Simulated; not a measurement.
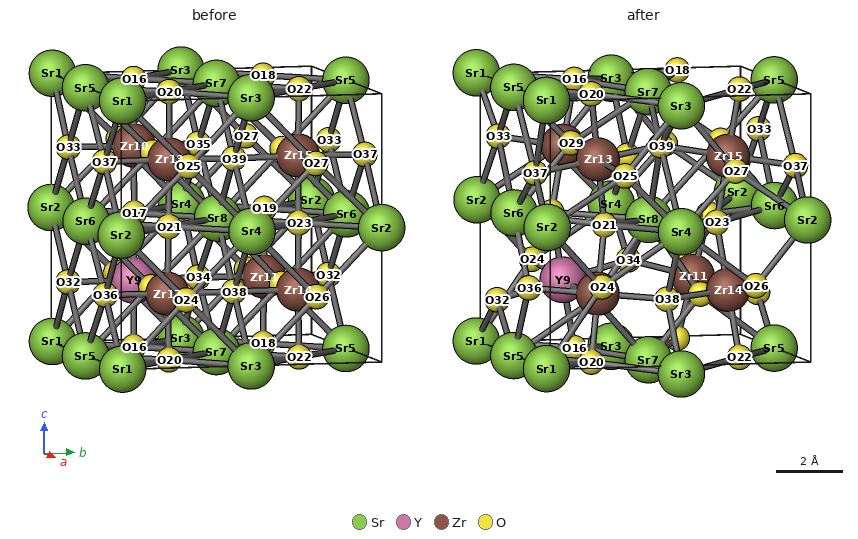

The structure of a defect cell of composition Sr₈YZr₆O₂₄ before (left) and after (right) a relaxation, at one scale.

Style: ball-and-stick. Shown: the cell of the calculation, slightly off an axis.

Computed with DFT, PBEsol, PAW, plane waves. (plane-wave cutoff 420 eV; k-point mesh 1 × 1 × 1; mesh shifted by (0.25, 0.25, 0.25); collinear spin; atoms relaxed in a fixed cell; force threshold 0.03 eV/Å; at most 80 steps)

> Describe what moved and what it gained.

Over 14 geometry steps the energy falls by 4.065 eV per cell of the calculation. Largest force component: 3.2 eV/Å at the start, 0.012 eV/Å at the end. The atom that moves furthest is an O atom (0.60 Å roughly along [1 3 −3]). Largest moves by element: O 0.60 Å, Sr 0.49 Å, Zr 0.05 Å, Y 0.02 Å. The cell stays as it was. Some distances before and after: O–Sr 2.878 → 3.754 Å, O–Sr 2.928 → 3.764 Å, O–Sr 2.919 → 3.739 Å, O–Sr 2.942 → 3.731 Å. Bonds break, among them: O–Sr (2.88 → 3.75 Å). Bond angles that change, for instance: Y–O–Zr 179.2° → 148.3°, Y–O–Zr 179.5° → 149.0°, Y–O–Zr 178.4° → 148.5°. The program noted that the starting moments weren't kept. The run took 25 s on 1 × NVIDIA GB200 with 8 threads of Arm Neoverse-V2, peak memory 1.8 GiB.

Limits of the set-up: the periodic images lie only 8.3 Å apart, so the values are limited by the cell's size.
